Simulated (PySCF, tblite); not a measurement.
# C₄H₁₃NOSi: a rotation path, then NMR shifts on frames, part 2 of 2

tblite 0.8.0 and PySCF 2.14.0. Atoms count from 0. Earlier steps stand in the parts before.

### Step 5. NMR shieldings: image 5, PBE0/pcSseg-1

What the job is given:

```
{"job": {"kind": "nmr", "xc": "PBE0", "basis": "pcSseg-1", "pop": false}, "charge": 0, "multiplicity": 1}
C      2.947600    -0.809600     0.183700
C      1.464300    -0.762100     0.524300
O      0.702600    -0.525800    -0.629400
Si    -0.453800     0.582700    -0.889500
N      0.214200     2.166900    -0.679900
C     -1.906200     0.495300     0.343000
C     -2.622900    -0.851500     0.327200
H      3.245800     0.116300    -0.300600
H      3.151800    -1.635000    -0.493900
H      3.528300    -0.940200     1.093000
H      1.284600     0.015800     1.273400
H      1.145300    -1.724400     0.943300
H     -0.822600     0.174800    -2.243100
H     -0.396900     2.959600    -0.782900
H      1.097500     2.364200    -1.124400
H     -1.538000     0.684500     1.354200
H     -2.634700     1.279700     0.135100
H     -1.926000    -1.662000     0.527300
H     -3.409800    -0.884600     1.080600
H     -3.076300    -1.034000    -0.644400
```

Method: GIAO PBE0/pcSseg-1 NMR shielding, non-relativistic, gas phase.

What it wrote:

```text
coarse grid: 16176 points
cycle   1  E = -579.1003234066  dE =  5.828e-01  |g| = 8.075e-01  |ddm| = 3.781e+00
cycle   2  E = -578.9780300238  dE =  1.223e-01  |g| = 1.142e+00  |ddm| = 1.649e+00
cycle   3  E = -579.2295379952  dE = -2.515e-01  |g| = 1.253e-01  |ddm| = 1.096e+00
cycle   4  E = -579.2322324245  dE = -2.694e-03  |g| = 4.335e-02  |ddm| = 1.154e-01
cycle   5  E = -579.2326248765  dE = -3.925e-04  |g| = 8.874e-03  |ddm| = 4.106e-02
cycle   6  E = -579.2326385390  dE = -1.366e-05  |g| = 3.705e-03  |ddm| = 1.018e-02
cycle   7  E = -579.2326415229  dE = -2.984e-06  |g| = 3.496e-04  |ddm| = 2.994e-03
final grid: 148800 points
cycle   8  E = -579.2809836440  dE = -3.220e-05  |g| = 1.210e-02  |ddm| = 2.492e-02
cycle   9  E = -579.2809560004  dE =  2.764e-05  |g| = 1.713e-02  |ddm| = 1.996e-02
cycle  10  E = -579.2810136134  dE = -5.761e-05  |g| = 1.606e-03  |ddm| = 1.213e-02
cycle  11  E = -579.2810141501  dE = -5.366e-07  |g| = 1.586e-04  |ddm| = 1.425e-03
cycle  12  E = -579.2810141548  dE = -4.762e-09  |g| = 5.508e-05  |ddm| = 1.918e-04
cycle  13  E = -579.2810141554  dE = -5.780e-10  |g| = 1.914e-05  |ddm| = 6.136e-05
converged SCF energy = -579.2810141554

GIAO shielding tensors (ppm)
atom      isotropic    diamagn.    paramagn.     s11        s22        s33       span
  0 C      165.170     247.071     -81.901    146.511    163.019    185.979     39.468
  1 C      126.887     244.713    -117.826     94.695    117.898    168.070     73.375
  2 O      289.724     400.406    -110.683    262.888    277.758    328.524     65.636
  3 Si     363.451     882.212    -518.761    334.055    376.352    379.945     45.890
  4 N      243.010     318.695     -75.686    205.751    257.385    265.893     60.143
  5 C      176.060     256.623     -80.563    169.803    170.744    187.632     17.829
  6 C      178.346     246.841     -68.495    173.439    173.841    187.757     14.318
  7 H       30.547      30.147       0.400     26.440     30.104     35.097      8.658
  8 H       30.055      28.709       1.346     26.439     28.073     35.653      9.214
  9 H       30.726      27.821       2.905     26.713     27.641     37.825     11.113
 10 H       27.590      32.986      -5.396     22.289     28.702     31.778      9.489
 11 H       27.672      31.399      -3.727     21.844     28.316     32.856     11.012
 12 H       26.746      31.513      -4.767     23.579     24.432     32.226      8.646
 13 H       31.658      31.420       0.238     24.396     28.074     42.502     18.106
 14 H       31.343      32.066      -0.723     23.815     27.959     42.255     18.440
 15 H       30.784      34.794      -4.010     26.933     29.904     35.515      8.583
 16 H       31.371      31.979      -0.608     26.032     30.884     37.197     11.165
 17 H       30.705      31.842      -1.137     25.323     30.577     36.214     10.891
 18 H       30.459      28.401       2.059     25.367     27.905     38.107     12.739
 19 H       30.789      29.715       1.074     26.408     28.535     37.424     11.016
```

Wall time 26 s (1 thread of Intel Xeon Platinum 8375C at 2.90GHz, shared host); peak memory 0.88 GiB.

In short: δ C1 60.0, C0 21.8, C5 10.9, C6 8.6, H12 4.97, H10 4.13 ppm.

### Step 6. NMR shieldings: image 6, PBE0/pcSseg-1

What the job is given:

```
{"job": {"kind": "nmr", "xc": "PBE0", "basis": "pcSseg-1", "pop": false}, "charge": 0, "multiplicity": 1}
C      2.895100    -0.611900     0.226200
C      1.427700    -0.936000     0.473400
O      0.653500    -0.670800    -0.664900
Si    -0.435500     0.507000    -0.912300
N      0.323900     2.053800    -0.739200
C     -1.857700     0.518200     0.358100
C     -2.656800    -0.781300     0.373400
H      2.996800     0.426800    -0.075400
H      3.290300    -1.244000    -0.565500
H      3.467200    -0.777300     1.135300
H      1.065300    -0.359500     1.330700
H      1.311600    -2.002400     0.699300
H     -0.866900     0.102000    -2.248400
H     -0.248500     2.876800    -0.826600
H      1.202300     2.203700    -1.211100
H     -1.454800     0.693500     1.358500
H     -2.541400     1.344300     0.159600
H     -2.007700    -1.631800     0.568600
H     -3.427600    -0.756200     1.143500
H     -3.142000    -0.944500    -0.586200
```

Level: GIAO PBE0/pcSseg-1 NMR shielding, non-relativistic, gas phase.

What it wrote:

```text
coarse grid: 16176 points
cycle   1  E = -579.1004217669  dE =  5.862e-01  |g| = 8.066e-01  |ddm| = 3.779e+00
cycle   2  E = -578.9795797010  dE =  1.208e-01  |g| = 1.138e+00  |ddm| = 1.632e+00
cycle   3  E = -579.2293853170  dE = -2.498e-01  |g| = 1.249e-01  |ddm| = 1.082e+00
cycle   4  E = -579.2320618057  dE = -2.676e-03  |g| = 4.331e-02  |ddm| = 1.144e-01
cycle   5  E = -579.2324532635  dE = -3.915e-04  |g| = 8.937e-03  |ddm| = 4.098e-02
cycle   6  E = -579.2324671575  dE = -1.389e-05  |g| = 3.722e-03  |ddm| = 1.022e-02
cycle   7  E = -579.2324701677  dE = -3.010e-06  |g| = 3.485e-04  |ddm| = 2.992e-03
final grid: 148800 points
cycle   8  E = -579.2808742391  dE = -3.163e-05  |g| = 1.208e-02  |ddm| = 2.411e-02
cycle   9  E = -579.2808459754  dE =  2.826e-05  |g| = 1.722e-02  |ddm| = 1.995e-02
cycle  10  E = -579.2809040344  dE = -5.806e-05  |g| = 1.589e-03  |ddm| = 1.215e-02
cycle  11  E = -579.2809045612  dE = -5.268e-07  |g| = 1.515e-04  |ddm| = 1.393e-03
cycle  12  E = -579.2809045656  dE = -4.386e-09  |g| = 5.366e-05  |ddm| = 1.842e-04
cycle  13  E = -579.2809045661  dE = -5.357e-10  |g| = 1.857e-05  |ddm| = 5.891e-05
converged SCF energy = -579.2809045661

GIAO shielding tensors (ppm)
atom      isotropic    diamagn.    paramagn.     s11        s22        s33       span
  0 C      164.642     247.759     -83.117    145.302    162.691    185.933     40.631
  1 C      126.036     244.473    -118.437     93.339    117.038    167.732     74.393
  2 O      288.562     400.049    -111.487    258.522    273.016    334.147     75.625
  3 Si     362.681     882.293    -519.611    331.565    376.832    379.647     48.082
  4 N      240.540     318.913     -78.372    204.380    254.996    262.245     57.865
  5 C      177.011     256.621     -79.611    169.726    171.321    189.985     20.258
  6 C      178.368     246.568     -68.200    173.567    173.746    187.791     14.224
  7 H       30.547      30.955      -0.408     26.096     30.901     34.643      8.547
  8 H       30.056      28.745       1.311     26.645     27.893     35.630      8.985
  9 H       30.716      28.076       2.639     26.726     27.536     37.886     11.160
 10 H       27.647      33.234      -5.587     22.268     28.889     31.783      9.515
 11 H       27.649      30.681      -3.032     22.101     27.756     33.090     10.988
 12 H       26.748      31.465      -4.717     23.591     24.392     32.260      8.670
 13 H       31.601      31.587       0.014     24.395     27.981     42.428     18.033
 14 H       31.247      32.050      -0.803     23.830     28.042     41.869     18.038
 15 H       30.743      34.838      -4.095     26.856     29.850     35.523      8.667
 16 H       31.409      32.130      -0.721     26.047     30.917     37.263     11.216
 17 H       30.718      31.595      -0.877     25.366     30.554     36.234     10.868
 18 H       30.475      28.307       2.168     25.359     27.930     38.138     12.779
 19 H       30.805      29.563       1.242     26.394     28.539     37.482     11.088
```

It took 25 s on 1 thread of Intel Xeon Platinum 8375C at 2.90GHz, shared host; peak memory 0.86 GiB.

In short: δ C1 60.9, C0 22.3, C5 9.9, C6 8.6, H12 4.97, H10 4.07 ppm.

### Step 7. Nuclear shieldings: image 8, PBE0/pcSseg-1

What the job is given:

```
{"job": {"kind": "nmr", "xc": "PBE0", "basis": "pcSseg-1", "pop": false}, "charge": 0, "multiplicity": 1}
C      2.553400    -0.360200     0.491600
C      1.357200    -1.265500     0.232800
O      0.587500    -0.835200    -0.853700
Si    -0.395600     0.444700    -1.022000
N      0.498400     1.927400    -0.956300
C     -1.710300     0.617000     0.345700
C     -2.490800    -0.673600     0.571200
H      2.207700     0.640500     0.734400
H      3.175200    -0.306800    -0.398300
H      3.145300    -0.751100     1.315200
H      0.733600    -1.316700     1.133500
H      1.695800    -2.279400    -0.011200
H     -0.969500     0.059400    -2.311300
H     -0.008000     2.796600    -1.002000
H      1.329200     1.992900    -1.523900
H     -1.240600     0.917200     1.285300
H     -2.413700     1.410300     0.090000
H     -1.819300    -1.486600     0.838800
H     -3.221300    -0.557800     1.371400
H     -3.019300    -0.962500    -0.334300
```

Level: GIAO PBE0/pcSseg-1 NMR shielding, non-relativistic, gas phase.

What it wrote:

```text
coarse grid: 16176 points
cycle   1  E = -579.1003826770  dE =  5.951e-01  |g| = 8.040e-01  |ddm| = 3.777e+00
cycle   2  E = -578.9828149463  dE =  1.176e-01  |g| = 1.130e+00  |ddm| = 1.609e+00
cycle   3  E = -579.2282191671  dE = -2.454e-01  |g| = 1.249e-01  |ddm| = 1.071e+00
cycle   4  E = -579.2309030674  dE = -2.684e-03  |g| = 4.313e-02  |ddm| = 1.148e-01
cycle   5  E = -579.2312919401  dE = -3.889e-04  |g| = 9.026e-03  |ddm| = 4.061e-02
cycle   6  E = -579.2313061303  dE = -1.419e-05  |g| = 3.746e-03  |ddm| = 1.005e-02
cycle   7  E = -579.2313091698  dE = -3.040e-06  |g| = 3.588e-04  |ddm| = 2.931e-03
final grid: 148800 points
cycle   8  E = -579.2800594493  dE = -3.337e-05  |g| = 1.238e-02  |ddm| = 2.581e-02
cycle   9  E = -579.2800302013  dE =  2.925e-05  |g| = 1.755e-02  |ddm| = 2.031e-02
cycle  10  E = -579.2800908968  dE = -6.070e-05  |g| = 1.649e-03  |ddm| = 1.248e-02
cycle  11  E = -579.2800914591  dE = -5.623e-07  |g| = 1.711e-04  |ddm| = 1.453e-03
cycle  12  E = -579.2800914646  dE = -5.530e-09  |g| = 5.687e-05  |ddm| = 2.011e-04
cycle  13  E = -579.2800914652  dE = -5.830e-10  |g| = 2.368e-05  |ddm| = 6.664e-05
converged SCF energy = -579.2800914652

GIAO shielding tensors (ppm)
atom      isotropic    diamagn.    paramagn.     s11        s22        s33       span
  0 C      164.721     249.937     -85.217    145.467    164.614    184.082     38.615
  1 C      123.926     243.694    -119.767     92.824    112.309    166.646     73.822
  2 O      283.087     399.489    -116.402    254.261    260.729    334.272     80.011
  3 Si     364.616     881.832    -517.216    333.806    377.785    382.258     48.452
  4 N      235.018     318.570     -83.552    202.579    246.451    256.024     53.446
  5 C      176.568     256.743     -80.175    168.356    172.011    189.338     20.982
  6 C      178.294     247.009     -68.715    173.087    174.658    187.136     14.048
  7 H       29.650      32.170      -2.519     25.053     30.335     33.563      8.510
  8 H       30.329      29.890       0.439     27.344     28.327     35.315      7.971
  9 H       30.759      28.705       2.054     26.724     27.511     38.042     11.317
 10 H       27.587      32.599      -5.012     22.246     28.616     31.899      9.652
 11 H       27.587      29.446      -1.859     22.260     27.095     33.407     11.147
 12 H       26.727      31.051      -4.324     23.409     24.349     32.422      9.014
 13 H       31.443      31.557      -0.115     24.368     27.887     42.073     17.705
 14 H       31.199      31.733      -0.533     24.166     27.970     41.462     17.296
 15 H       30.740      34.845      -4.105     27.010     29.769     35.442      8.432
 16 H       31.317      31.950      -0.633     26.072     30.699     37.181     11.109
 17 H       30.669      31.711      -1.042     25.197     30.790     36.022     10.825
 18 H       30.444      28.492       1.952     25.347     27.820     38.166     12.819
 19 H       30.727      29.689       1.038     26.361     28.483     37.337     10.976
```

It took 26 s on 1 thread of Intel Xeon Platinum 8375C at 2.90GHz, shared host; peak memory 0.89 GiB.

Key values: δ C1 63.0, C0 22.2, C5 10.4, C6 8.6, H12 4.99, H10 4.13 ppm.

### Step 8. Comparing the runs: NMR shifts

Shifts (ppm) of some atoms, chosen among heavy atoms and hydrogens apart, with basis size and wall time:

| frame | C1 | C0 | H7 | H8 | O2 | Si3 | N4 | functions | time |
| --- | --- | --- | --- | --- | --- | --- | --- | --- | --- |
| image 0 | 61.0 | 21.5 | 1.59 | 1.35 | 45.8 | -14.9 | 26.5 | 191 | 26 s |
| image 2 | 60.3 | 20.6 | 1.47 | 1.54 | 45.9 | -15.1 | 24.2 | 191 | 26 s |
| image 5 | 60.0 | 21.8 | 1.17 | 1.66 | 46.4 | -14.3 | 24.7 | 191 | 26 s |
| image 6 | 60.9 | 22.3 | 1.17 | 1.66 | 47.5 | -13.5 | 27.2 | 191 | 25 s |
| image 8 | 63.0 | 22.2 | 2.07 | 1.39 | 53.0 | -15.5 | 32.7 | 191 | 26 s |

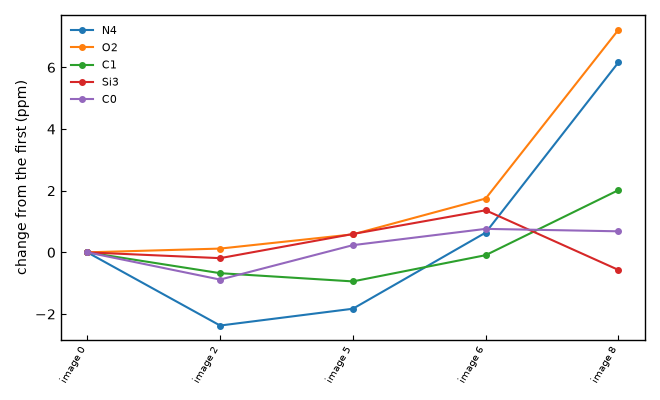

How five of the tabulated atoms move from run to run.

### Step 9. Outcome

The summary covers parts 1 to 2.

| quantity | value |
| --- | --- |
| lowest and highest image | -0.050 and 0.002 eV |
| 13C shifts against TMS (PBE0/pcSseg-1, image 0) | 61.0, 21.5, 9.4, 9.0 ppm |
| 1H shifts against TMS (PBE0/pcSseg-1, image 0) | 4.97, 4.07, 4.04, 1.59, 1.35, 1.25, 0.97, 0.96, 0.96, 0.93, 0.49, 0.29, 0.18 ppm |
| 17O shifts against H2O (PBE0/pcSseg-1, image 0) | 45.8 ppm |
| 29Si shifts against TMS (PBE0/pcSseg-1, image 0) | -14.9 ppm |
| 15N shifts against NH3 (PBE0/pcSseg-1, image 0) | 26.5 ppm |
| range of the shift of N4 | 24.2 to 32.7 ppm |

In words: The band dips 1.1 kcal/mol below its start, so the start is not the lowest point of the turn; from the lowest image the climb to the highest is 1.2 kcal/mol (GFN2-xTB, rough). Shifts at one fixed geometry are not the observed spectrum, which averages over the motion. In ppm, N4 moves most: its shift spreads over 8.5 ppm, from 24.2 (image 2) to 32.7 (image 8).
